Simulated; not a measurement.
## Single-point calculation of Sr₂Mo₂Pt

System: Sr₂Mo₂Pt (I4/mmm, 5 atoms in the cell).
Method: DFT PBE, scalar-relativistic, plane waves, PAW, no spin polarisation.

The structure was built on a prototype by a generator; it need not be a known phase. It belongs to a series of runs on one base structure; here: ThCr2Si2 type (I4/mmm, No. 139). Figures and captions count atoms from 1; the log counts them from 0 in places.

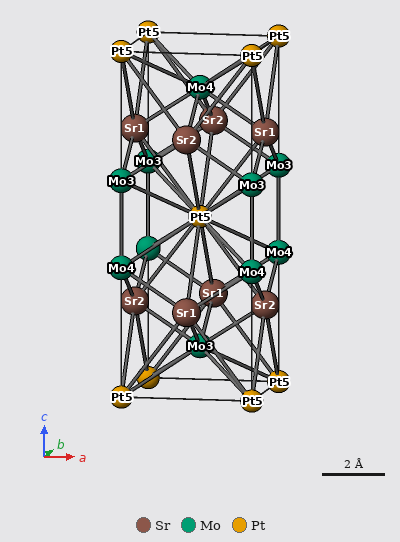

Fig. 1: The input geometry (ball-and-stick view of the cell 2 times as large as that of the calculation, set on its symmetry axes, seen slightly off an axis; atoms are numbered from 1 in the order of the input). An atom can appear more than once, as a periodic image.

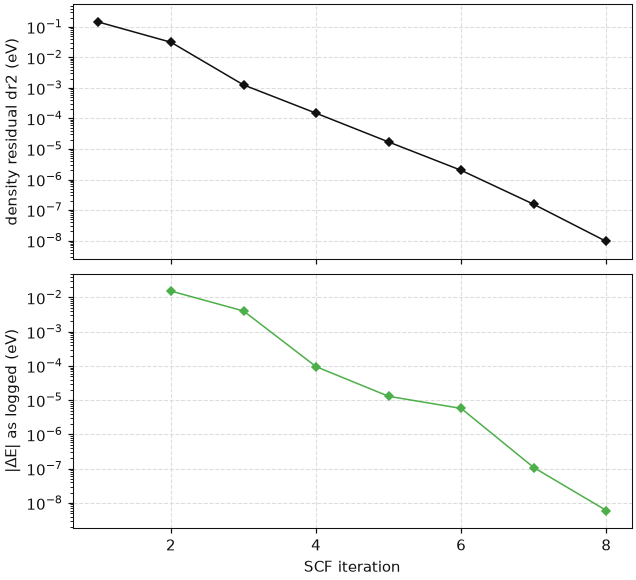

Fig. 2: Convergence of the self-consistent field: density residual dr2 and size of the energy change against the SCF iteration. The residual falls at every step.

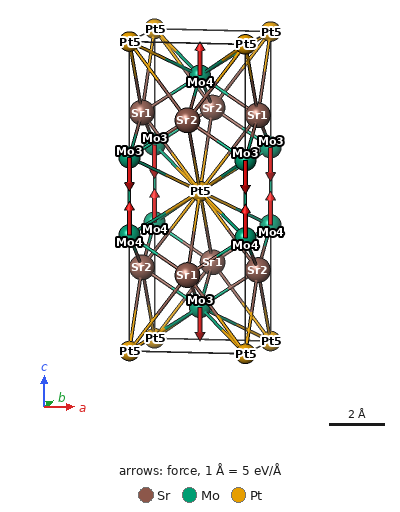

Fig. 3: Forces on the atoms as red arrows (ball-and-stick view of the cell 2 times as large as that of the calculation, set on its symmetry axes, seen slightly off an axis; atoms are numbered from 1 in the order of the input). The largest act on Mo3, Mo4 (6.40 eV/Å). The geometry is not a stationary point of this energy.

The input and output of the run follow.

## Input
```yaml
crystal:
  lattice:
    - [-2.1725371007, 2.1725371007, 5.7002211057]
    - [2.1725371007, -2.1725371007, 5.7002211057]
    - [2.1725371007, 2.1725371007, -5.7002211057]
  atoms:
    - { symbol: Sr, position: [0.25, 0.75, 0.5] }
    - { symbol: Sr, position: [0.75, 0.25, 0.5] }
    - { symbol: Mo, position: [0.626, 0.626, 0.0] }
    - { symbol: Mo, position: [0.374, 0.374, 0.0] }
    - { symbol: Pt, position: [0.0, 0.0, 0.0] }
basis:
  ecutwfc: 420
kpoints:
  mp_grid: { grid: [6, 6, 6] }
hamiltonian:
  xc: pbe
scf:
  occupations: { method: gaussian, width: 0.1 }
  lower_state_search: "off"
output:
  forces: true
  stress: true
  eigenvalues: true
```

Launch command:
```bash
dft run input.yaml --threads 1 --pin off --max-ram 2560MiB --backend cpu --events-out ev --progress --plain --runs-dir out
```

## The program's output
```
basis.fft_grid_basis auto: the FFT boxes are laid along the combinations [[1, 0, 1], [0, 1, 1], [0, 0, 1]] of the cell's own vectors, 4.345, 4.345 and 6.476 Å long. The dense box has 30×30×45 points. Along the cell's own vectors, as sized, it would have 45×45×45, 2.25 times as many. Of the 16 symmetry operations that the crystal satisfies within crystal.symmetry.tolerance (time reversal apart; of a slab, those that keep its plane) the dense box along the cell's own vectors carries 16, and the one as laid loses 12 of those. basis.fft_grid_basis: typed keeps the cell's own vectors: state it where this run's energies or levels are differenced outside the engine with another run's, or held beside a run that keeps those vectors.
Engine: dft, aarch64-unknown-linux-gnu
Pseudopotentials: kind: paw
Pseudopotential: Sr, paw, valence charge 10, recommended cutoff 420 eV (normal), Sr.paw
Pseudopotential: Mo, paw, valence charge 14, recommended cutoff 420 eV (normal), Mo.paw
Pseudopotential: Pt, paw, valence charge 18, recommended cutoff 420 eV (normal), Pt.paw
Functional definition: PBE
  parameter kappa = 0.804
  parameter beta = 0.06672455060314922
  exchange = pbe_x(kappa = kappa, mu = beta*pi^2/3)
  correlation = pbe_c(beta = beta)
Crystal: 5 atoms, lattice volume = 107.618 Å³
Basis set: ecut = 420 eV, 2091 PW (Γ), FFT grids on a1+a3, a2+a3, a3, exchange–correlation on 60×60×90 points (8 copies of the dense FFT grid, shifted against one another)
Bands: 40, of which v1, the nominal top of the filled ones, is band 33 counted from 1 (32 counted from 0)
Symmetry: 16 space group operations
Space group: I4/mmm (ITA 139), of the structure as read, at distance tolerance 4.8e-5 Å
k-points: 30 of 216
Non-local potential: Sr, projectors of the file, l = 0: 3, l = 1: 2, l = 2: 2
Non-local potential: Mo, projectors of the file, l = 0: 3, l = 1: 2, l = 2: 2, l = 3: 1
Non-local potential: Pt, projectors of the file, l = 0: 3, l = 1: 2, l = 2: 2, l = 3: 1
PAW form: soft (Blöchl's): semilocal exchange-correlation on the pseudo side does not see the compensation charge
PAW one-centre angular grid: Sr, 110 points (default); XC on 64 Gauss nodes
PAW one-centre angular grid: Mo, 590 points (default); XC on 64 Gauss nodes
PAW one-centre angular grid: Pt, 590 points (default); XC on 64 Gauss nodes
Initial density: superposition of atomic densities (neutral atoms: chi_scale 0, normalization atom), corrected by the library's trained network
Initial wavefunctions: pseudopotential atomic-orbital guess
Functional: x = pbe(κ = 0.804, μ = 0.2195149727645171), c = pbe(β = 0.06672455060314922)
SCF iter   1: F=—  HF=-29510.579398 eV  |F-HF|=—  |Δ(HF+E_count)|=         —  Δρ=1.20e-2  dr2=1.45e-1  ethr=1.77e-3  ⟨swp⟩=8.2  Hψ=5612  notcnv=0
preconditioner: auto → Kerker (q_TF=auto, 2.515 Å⁻¹)  [metal: Δε(μ)=0.015 eV  Ē_g=7.846 eV  σ=0.100 eV  W_gap=0.09  n_scr=32 (ndim 8)  ℏωp=22.1 eV  f_vac=0.000  D(μ)=12.15/eV (n_scr^D=164)]
SCF iter   2: F=—  HF=-29510.563976 eV  |F-HF|=—  |Δ(HF+E_count)|=   1.54e-2  Δρ=5.28e-3  dr2=3.15e-2  ethr=2.20e-4  ⟨swp⟩=1.0  Hψ=1440  notcnv=0
SCF iter   3: F=—  HF=-29510.559937 eV  |F-HF|=—  |Δ(HF+E_count)|=   4.04e-3  Δρ=1.05e-3  dr2=1.26e-3  ethr=4.77e-5  ⟨swp⟩=2.1  Hψ=1581  notcnv=0
SCF iter   4: F=—  HF=-29510.560033 eV  |F-HF|=—  |Δ(HF+E_count)|=   9.54e-5  Δρ=3.49e-4  dr2=1.49e-4  ethr=1.90e-6  ⟨swp⟩=2.5  Hψ=2013  notcnv=0
SCF iter   5: F=—  HF=-29510.560046 eV  |F-HF|=—  |Δ(HF+E_count)|=   1.30e-5  Δρ=9.42e-5  dr2=1.70e-5  ethr=2.26e-7  ⟨swp⟩=2.5  Hψ=1646  notcnv=0
SCF iter   6: F=—  HF=-29510.560040 eV  |F-HF|=—  |Δ(HF+E_count)|=   5.75e-6  Δρ=3.56e-5  dr2=2.00e-6  ethr=2.58e-8  ⟨swp⟩=2.3  Hψ=1564  notcnv=0
SCF iter   7: F=—  HF=-29510.560040 eV  |F-HF|=—  |Δ(HF+E_count)|=   1.08e-7  Δρ=9.19e-6  dr2=1.54e-7  ethr=3.03e-9  ⟨swp⟩=2.0  Hψ=1533  notcnv=0
SCF iter   8: F=-29510.560040 eV  HF=-29510.560040 eV  |F-HF|=1.26e-9  |Δ(HF+E_count)|=   6.01e-9  Δρ=3.03e-6  dr2=9.36e-9  ethr=1.52e-10  ⟨swp⟩=7.6  Hψ=4743  notcnv=0
SCF 1 converged in 8 iterations: F = -29510.560040 eV  dr2 = 9.36e-9
  greatest PAW one-centre occupation: 1.000 electrons in one spin orbital (limit 2), on the Pt atom at site 4 (counted from 0), in its partial waves of l = 0
SCF converged after 8 iterations
Free energy (F): -29510.560040 eV
Harris-Foulkes:  -29510.560040 eV  (|F-HF|=1.26e-9)
Internal energy: -29510.493267 eV  (E = F + TS)
E sigma→0 (E₀):  -29510.526653 eV
Entropy (-TS):   -0.066773 eV (-13.355 meV/atom)
Fermi energy:    14.026089 eV
--- Per-component energies (eV) ---
  E_band       = -619.015815
  E_kinetic    = 2032.143231
  E_local      = -5439.821894  (includes V_loc(G=0)·N_el)
  E_nonlocal   = 900.148204
  E_hartree    = 1817.625976
  E_xc         = -975.246425
  E_vxc        = -1085.309111  (∫ρ·V_xc dr)
  E_paw        = -21249.732899  (= ΣΔE_a)
  E_vpaw       = -661.432704  (= ΣTr[D̂ρ^β])
  E_aug_tail   = 0.000292  (compensation charges beyond the density's cutoff)
  E_ewald      = -6595.609752
  E_smearing   = -0.066773  (= −TS)
  E_closure    = -0.000000  (closes the sum)
  Σ components = -29510.560040   (vs F -29510.560040, Δ=0.00e0)
--- Forces (eV/Å), atoms counted from 1 ---
  atom   1  Sr    -0.00000000    -0.00000000     0.00000000
  atom   2  Sr    -0.00000000    -0.00000000     0.00000000
  atom   3  Mo     0.00000000     0.00000000    -6.39779192
  atom   4  Mo    -0.00000000     0.00000000     6.39779192
  atom   5  Pt    -0.00000000     0.00000000     0.00000000
  max |Σ_I F_I| component: 1.91e-17 eV/Å
--- Stress (GPa, compression-positive) ---
       10.747360       0.000000       0.000000
        0.000000      10.747360       0.000000
       -0.000000       0.000000      -3.531776
  P = ⅓ Tr σ = 5.9876 GPa (59.876 kbar)
--- Band table (eV; the first three rows and the last of 30) ---
  k-point 0: bands = ["-83.3524", "-46.2620", "-46.2311", "-37.5557", "-37.5541", "-37.5541", "-21.4152", "-20.4750", "-20.4750", "-20.4643", "-20.4643", "-20.3837", "-20.3671", "-20.0489", "-3.8068", "-3.8068", "-3.0876", "-2.6732", "-2.2034", "-2.2034", "9.2111", "11.2786", "11.6284", "11.8077", "11.9906", "12.0157", "12.1731", "12.1731", "13.0298", "13.2243", "13.2243", "13.4075", "14.0442", "14.5562", "15.1170", "15.2518", "15.2518", "15.5033", "15.8235", "15.8235"]
  k-point 1: bands = ["-83.3524", "-46.2615", "-46.2311", "-37.5557", "-37.5543", "-37.5542", "-21.3812", "-20.8249", "-20.5320", "-20.4780", "-20.4632", "-20.3707", "-20.0659", "-19.9704", "-3.8727", "-3.4211", "-2.9947", "-2.7336", "-2.6872", "-2.1664", "9.7873", "11.4384", "11.6149", "11.8668", "11.9024", "11.9940", "12.1449", "12.1929", "12.5471", "13.2625", "13.6717", "13.7183", "14.0511", "14.2023", "14.9092", "15.1642", "15.1796", "15.6919", "16.0688", "16.1787"]
  k-point 2: bands = ["-83.3523", "-46.2604", "-46.2312", "-37.5557", "-37.5545", "-37.5545", "-21.3093", "-21.1391", "-20.6225", "-20.4839", "-20.4600", "-20.3792", "-19.8372", "-19.8360", "-4.0014", "-3.6613", "-2.8026", "-2.7018", "-2.5644", "-2.1053", "10.8132", "11.4302", "11.5199", "11.8355", "11.8429", "12.0663", "12.1814", "12.4639", "12.6562", "12.9702", "13.2690", "13.6297", "13.8743", "13.9940", "13.9995", "14.7503", "15.8789", "16.5680", "16.7859", "17.6234"]
  k-point 29: bands = ["-83.3524", "-46.2597", "-46.2334", "-37.5558", "-37.5541", "-37.5541", "-21.3167", "-20.6483", "-20.4930", "-20.4930", "-20.4462", "-20.4462", "-20.3838", "-19.8642", "-3.8087", "-3.8087", "-3.1085", "-2.6668", "-2.2018", "-2.2018", "10.2972", "10.8257", "11.3848", "11.7706", "11.9072", "11.9222", "12.0398", "12.0398", "12.7049", "12.9043", "13.6466", "13.6466", "13.9715", "14.1483", "14.1483", "14.4728", "14.5432", "15.7461", "18.4558", "18.4558"]
```

## Key numbers

```csv
quantity,value
outcome,converged
space group (tolerance 0.01 Å),I4/mmm (139)
electrons treated,66
free energy,−29510.5600 eV
Fermi energy,14.026 eV
gap on the k-point mesh,none (metallic)
pressure,5.99 GPa
largest force (length of the vector),6.398 eV/Å
hardware,"1 thread of Arm Neoverse V1, 24 GiB of memory available, shared host"
wall time,8 s
peak memory,0.41 GiB
```

Spin–orbit coupling is left out, which matters for Pt.
